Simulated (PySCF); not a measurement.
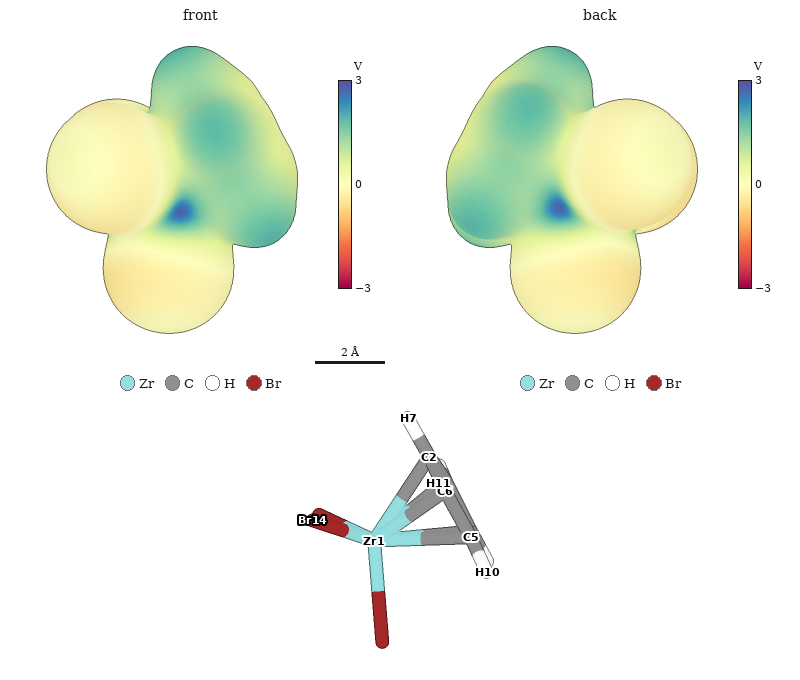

The picture shows: C$_{5}$H$_{5}$Br$_{3}$Zr (ZrCpBr3). The molecular electrostatic potential painted on the density surface at 0.004 e/bohr³, seen from the front and from behind; red is negative and blue positive. The bare structure is drawn below in the same view.

Geometry: PBE0-D3(BJ)/def2-SVP; core potentials replace the inner electrons of Zr.

Method: PySCF, B3LYP/def2-SVPD, SCF density, gas phase, scalar-relativistic core potentials on the heavy atoms.

```xyz
14

Zr    0.0827    0.0010   -1.3269
C    -1.2500   -0.0908    0.7632
C    -0.5044    1.1129    0.8238
C     0.8667    0.7723    0.9037
C     0.9685   -0.6431    0.9086
C    -0.3390   -1.1758    0.8264
H    -2.3326   -0.1701    0.6635
H    -0.9133    2.1210    0.7849
H     1.7018    1.4717    0.9332
H     1.8947   -1.2154    0.9449
H    -0.6013   -2.2320    0.7906
Br    2.4388    0.0019   -2.1628
Br   -1.0161    1.9683   -2.4051
Br   -1.0159   -1.9657   -2.4047
```

### Describe the electrostatic potential map.

The most negative region (about −0.4 V, or −9 kcal/mol for a unit charge) lies over Br12, Br13 and Br14, the most positive (about +2.6 V, or +60 kcal/mol for a unit charge) over Zr1.

The TDDFT B3LYP/def2-SVPD run behind this (14 atoms in its input) took 18 min on one thread of Arm Neoverse V2, with a peak memory of 1.6 GiB. The host was shared with other jobs.
